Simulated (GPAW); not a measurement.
# AlHSClF: property calculation

The run: property calculation of AlHSClF. Method and program: PBE/real-space grid, RKS, scalar-relativistic datasets (GPAW 26.7.0).

The geometry comes from this level: PBE0-D4/def2-TZVP.

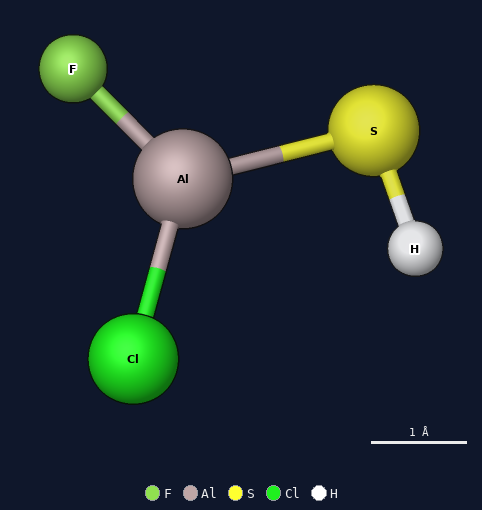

The structure as given in the input (ball-and-stick view, seen at a tilt). Sticks mark near contacts.

## Input (sp.py)
```python
import numpy as np
from ase import Atoms
from ase.units import Debye
from gpaw import GPAW

atoms = Atoms('FAlSClH',
    positions=[[ -1.074800,  -1.532300,   1.120000],
               [ -0.434500,  -0.368700,   0.162600],
               [  1.608200,   0.228100,   0.503500],
               [ -1.607500,   0.476200,  -1.328000],
               [  1.558300,   1.123100,  -0.499600]])
atoms.center(vacuum=4.5)

calc = GPAW(mode='fd', maxiter=150, xc='PBE', h=0.18, txt='-')
atoms.calc = calc

energy = atoms.get_potential_energy()
print(f'Energy                  {energy:.5f} eV')
forces = atoms.get_forces()
print('Forces (eV/Ang)')
for symbol, f in zip(atoms.symbols, forces):
    print(f'{symbol:2} {f[0]:9.4f} {f[1]:9.4f} {f[2]:9.4f}')
dipole = atoms.get_dipole_moment() / Debye
print(f'Dipole: {np.linalg.norm(dipole):.3f} D')
homo, lumo = calc.get_homo_lumo()
print(f'HOMO                    {homo:.3f} eV')
print(f'LUMO = {lumo:.3f} eV')
print(f'Gap = {lumo - homo:.3f} eV')
```

Hardware: 1 thread of Arm Neoverse V1, 24 GiB of memory available, shared host.

Launched with:
```bash
python3 -u sp.py | tee sp.out
```

## What the program printed
```
__  _  _
 | _ |_)|_||  |
 |__||  | ||/\| - 26.7.0

units:  Angstrom and eV
cores:  1
OpenMP: False

Versions:
  Python: 3.12.14
  ASE:    3.29.0
  Numpy:  2.5.5
  Scipy:  1.18.1
  Libxc:  7.0.0

        _gpaw.cpython-312-aarch64-linux-gnu.so

Input parameters:
  mode=FD(),
  h=0.18,
  maxiter=150,
  xc=XC(name='PBE')

Diagonalizing LCAO Hamiltonian
Converting LCAO to fd mode
        .-----------------------------.
       /|                             |
      / |                             |
     /  |                             |
    /   |                             |
   /    |                             |
  /     |                             |
 *      |                             |
 |      |                             |
 |      |               S             |
 |      |       F Al    H             |
 |      |                             |
 |      |       Cl                    |
 |      |                             |
 |      .-----------------------------.
 |     /                             /
 |    /                             /
 |   /                             /
 |  /                             /
 | /                             /
 |/                             /
 *-----------------------------*

Atoms  # Å, Bohr magnetons
|   | symbol |        x |        y |        z |    initial magnetic moments |
|---|--------|----------|----------|----------|-----------------------------|
| 0 |      F | 5.032700 | 4.500000 | 6.948000 | ( 0.0000,  0.0000,  0.0000) |
| 1 |     Al | 5.673000 | 5.663600 | 5.990600 | ( 0.0000,  0.0000,  0.0000) |
| 2 |      S | 7.715700 | 6.260400 | 6.331500 | ( 0.0000,  0.0000,  0.0000) |
| 3 |     Cl | 4.500000 | 6.508500 | 4.500000 | ( 0.0000,  0.0000,  0.0000) |
| 4 |      H | 7.665800 | 7.155400 | 5.328400 | ( 0.0000,  0.0000,  0.0000) |

Unit cell  # Å
| periodic |         x |         y |         z |   lengths |    angles |
|----------|-----------|-----------|-----------|-----------|-----------|
|       no | 12.215700 |  0.000000 |  0.000000 | 12.215700 | 90.000000 |
|       no |  0.000000 | 11.655400 |  0.000000 | 11.655400 | 90.000000 |
|       no |  0.000000 |  0.000000 | 11.448000 | 11.448000 | 90.000000 |

Number of symmetries: 1
Symmetry operations  # r_c * U_cc + t_c -> r_c
|   | kind |            matrix            |
|---|------|------------------------------|
| 0 |  E   |  1, 0, 0,  0, 1, 0,  0, 0, 1 |

BZ-sampling:
  Number of BZ points: 1
  Number of IBZ points: 1

  Monkhorst-Pack size: [1, 1, 1]
  Monkhorst-Pack shift: [0, 0, 0]

K-points  # in reciprocal-cell coordinates
|   |                                coordinates |     weight |
|---|--------------------------------------------|------------|
| 0 | (  0.00000000,   0.00000000,   0.00000000) | 1.00000000 |

Uniform wave function grid shape: (np.int64(67), np.int64(63), np.int64(63))
Spin-components: 1 (collinear spins)
Bands:           17
Projectors:      23
Spin-degeneracy: 2
Datatype:        float64

  Storage: CPU
  Wave functions: 36_165_528 bytes (36_165_528 per core)

Parallelization:
  kpt:    1
  domain: 1
  band:   1

Density:
  Valence electrons: 24.0
  Components: 1
  Grid points: [68 64 64]
  Charge: 0.0  # |e|

Potential:
  Grid points: [68 64 64]

species:
  F:
    name:    Fluorine
    Z:       9.0
    valence: 7
    core:    2
    charge:  0.0  # [|e|]
    file:    F.PBE.gz
    compensation charges:
      type: gauss
      rc: 0.20  # [Å]
      lmax: 2
    cutoffs:
      filter: 1.14  # [Å]
      core: 0.74  # [Å]
    projectors
    | kind |    occ | energy [eV] | rcut [Å] |
    |------|--------|-------------|----------|
    |   2s |  2.000 |     -29.898 |    0.635 |
    |   2p |  5.000 |     -11.110 |    0.635 |
    |    s |        |      -2.687 |    0.635 |
    |    p |        |      16.102 |    0.635 |
    |    d |        |       0.000 |    0.635 |

    Using partial waves for F as LCAO basis

  Al:
    name:    Aluminium
    Z:       13.0
    valence: 3
    core:    10
    charge:  0.0  # [|e|]
    file:    Al.PBE.gz
    compensation charges:
      type: gauss
      rc: 0.34  # [Å]
      lmax: 2
    cutoffs:
      filter: 1.91  # [Å]
      core: 2.36  # [Å]
    projectors
    | kind |    occ | energy [eV] | rcut [Å] |
    |------|--------|-------------|----------|
    |   3s |  2.000 |      -7.753 |    1.085 |
    |   3p |  1.000 |      -2.712 |    1.085 |
    |    s |        |      19.459 |    1.085 |
    |    p |        |      24.499 |    1.085 |
    |    d |        |       0.000 |    1.085 |

    Using partial waves for Al as LCAO basis

  S:
    name:    Sulfur
    Z:       16.0
    valence: 6
    core:    10
    charge:  0.0  # [|e|]
    file:    S.PBE.gz
    compensation charges:
      type: gauss
      rc: 0.24  # [Å]
      lmax: 2
    cutoffs:
      filter: 1.77  # [Å]
      core: 1.66  # [Å]
    projectors
    | kind |    occ | energy [eV] | rcut [Å] |
    |------|--------|-------------|----------|
    |   3s |  2.000 |     -17.254 |    0.974 |
    |   3p |  4.000 |      -7.008 |    0.979 |
    |    s |        |       9.957 |    0.974 |
    |    p |        |      20.203 |    0.979 |
    |    d |        |       0.000 |    0.900 |

    Using partial waves for S as LCAO basis

  Cl:
    name:    Chlorine
    Z:       17.0
    valence: 7
    core:    10
    charge:  0.0  # [|e|]
    file:    Cl.PBE.gz
    compensation charges:
      type: gauss
      rc: 0.25  # [Å]
      lmax: 2
    cutoffs:
      filter: 1.40  # [Å]
      core: 1.49  # [Å]
    projectors
    | kind |    occ | energy [eV] | rcut [Å] |
    |------|--------|-------------|----------|
    |   3s |  2.000 |     -20.689 |    0.794 |
    |   3p |  5.000 |      -8.594 |    0.794 |
    |    s |        |       6.523 |    0.794 |
    |    p |        |      18.617 |    0.794 |
    |    d |        |       0.000 |    0.794 |

    Using partial waves for Cl as LCAO basis

  H:
    name:    Hydrogen
    Z:       1.0
    valence: 1
    core:    0
    charge:  0.0  # [|e|]
    file:    H.PBE.gz
    compensation charges:
      type: gauss
      rc: 0.15  # [Å]
      lmax: 2
    cutoffs:
      filter: 0.85  # [Å]
      core: 0.53  # [Å]
    projectors
    | kind |    occ | energy [eV] | rcut [Å] |
    |------|--------|-------------|----------|
    |   1s |  1.000 |      -6.494 |    0.476 |
    |    s |        |      20.717 |    0.476 |
    |    p |        |       0.000 |    0.476 |

    Using partial waves for H as LCAO basis

Reference energy: -32742.563506  # eV

eigensolver:
  PPCG
  Converge bands: occupied
  niter=2

density mixing:
  MSR1-Mixer
  Pratt-step length: 0.05
  Maximum mixing coefficient: 0.75
  Old densities: 10
  SVD Regularization: 0.005
  Good broyden scale: 1.0
  Trust region scale: 1.0
  Backstep threshold: 4.0
  History deletion threshold: 6.0
  Fourier metric: weight=20.0, sigma=0.015

occupation numbers:
  # Zero width

FastPoissonSolver using
    Stencil: 6*3+1=19 point O(h^6) finite-difference Laplacian
    FFT axes: []
    FST axes: [np.int64(1), np.int64(2), np.int64(0)]

xc functional:
  name: PBE with 2 nearest neighbor stencil
interpolation: tri-quintic # 5. degree polynomial

Initialization done in: 2.139 s

convergence criteria:
- Maximum [total energy] change in last 3 cyles: 0.0005 eV / valence electron
- Maximum integral of absolute [dens]ity change: 0.0001 electrons / valence electron
- Maximum integral of absolute [eigenst]ate change: 4e-08 eV^2 / valence electron
maximum number of iterations: 150

SCF iterations
|iter     |     time |      energy | eigst |  dens |
|---------|----------|-------------|-------|-------|
|iter:   1| 00:00:03 |  -22.765425 | +0.80 |       |
|iter:   2| 00:00:04 |  -22.520336 | -0.20 | -0.89 |
|iter:   3| 00:00:06 |  -21.402090 | +0.25 | -0.93 |
|iter:   4| 00:00:07 |  -21.388976 | -0.73 | -1.36 |
|iter:   5| 00:00:09 |  -21.391209 | -1.57 | -1.71 |
|iter:   6| 00:00:10 |  -21.392311c| -2.11 | -2.20 |
|iter:   7| 00:00:12 |  -21.392399c| -3.07 | -2.81 |
|iter:   8| 00:00:13 |  -21.392423c| -3.84 | -3.31 |
|iter:   9| 00:00:15 |  -21.392426c| -4.67 | -3.82 |
|iter:  10| 00:00:16 |  -21.392427c| -5.34 | -4.29c|
|iter:  11| 00:00:18 |  -21.392427c| -5.97 | -4.55c|
|iter:  12| 00:00:19 |  -21.392427c| -6.59 | -5.03c|
|iter:  13| 00:00:21 |  -21.392427c| -7.35 | -5.54c|
|iter:  14| 00:00:22 |  -21.392427c| -7.84c| -5.90c|

Converged in 14 steps
SCF loop duration: 20.085 s (1.435 s/step)
Energy contributions relative to reference atoms: (reference = -32742.563506)

Energy contributions:
  Kinetic:          28.243828
  Coulomb:         -29.156146
  Zero:              0.527513
  External:          0.000000
  Xc:              -21.007622
  Entropy:           0.000000
  Spinorbit:         0.000000
  ----------------------------
  Free energy:     -21.392427
  Extrapolated:    -21.392427

dipole moment: (0.174762, 0.193370, -0.125647)  # |e|*Ang

Fermi level: -4.587
Eigenvalues  # (at kpt = [0.000, 0.000, 0.000])
| band index |      eig [eV] | occ [0-2] |
|------------|---------------|-----------|
|          0 |       -29.010 |     2.000 |
|        ... |               |           |
|          4 |       -10.715 |     2.000 |
|          5 |       -10.215 |     2.000 |
|          6 |       -10.112 |     2.000 |
|          7 |        -9.899 |     2.000 |
|          8 |        -8.635 |     2.000 |
|          9 |        -8.535 |     2.000 |
|         10 |        -8.128 |     2.000 |
|         11 |        -7.100 |     2.000 |
|         12 |        -2.074 |     0.000 |
|         13 |        -1.477 |     0.000 |
|         14 |        -1.034 |     0.000 |
|         15 |         0.075 |     0.000 |
|         16 |         0.451 |     0.000 |

Gap: 5.026 eV
Transition (v -> c):
  (s=0, k=0, n=11, [0.00, 0.00, 0.00]) -> (s=0, k=0, n=12, [0.00, 0.00, 0.00])
No difference between direct/indirect transitions
vacuum-level: 0.000  # V
Energy                  -21.39243 eV

Forces  # eV/Ang
|        x |        y |        z |
|----------|----------|----------|
| -0.32715 | -0.75286 |  0.37568 |  # F    0
|  0.26204 |  0.45172 | -0.36477 |  # Al   1
|  0.29800 | -0.10743 |  0.25834 |  # S    2
| -0.20419 |  0.12686 | -0.24312 |  # Cl   3
| -0.01180 |  0.17038 | -0.19748 |  # H    4

Force computation time: 0.098  # s
Forces (eV/Ang)
F    -0.3272   -0.7529    0.3757
Al    0.2620    0.4517   -0.3648
S     0.2980   -0.1074    0.2583
Cl   -0.2042    0.1269   -0.2431
H    -0.0118    0.1704   -0.1975
Dipole: 1.390 D
HOMO                    -7.100 eV
LUMO = -2.074 eV
Gap = 5.026 eV
```

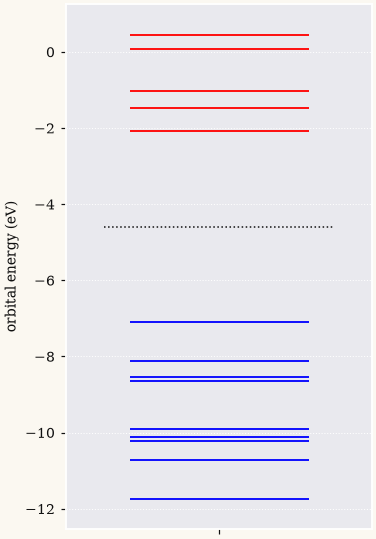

Orbital energies near the frontier; the dotted line parts filled from empty levels, and levels within 0.02 eV of each other stand side by side. Highest filled −7.10 eV, lowest empty −2.07 eV, 5.03 eV apart.

## Results in brief

- outcome: converged
- energy relative to the program's reference atoms: −21.3924 eV
- largest force: 0.903 eV/Å
- HOMO: −7.10 eV
- LUMO: −2.07 eV
- dipole moment: 1.39 D
- wall time: 23 s
- peak memory: 0.76 GiB
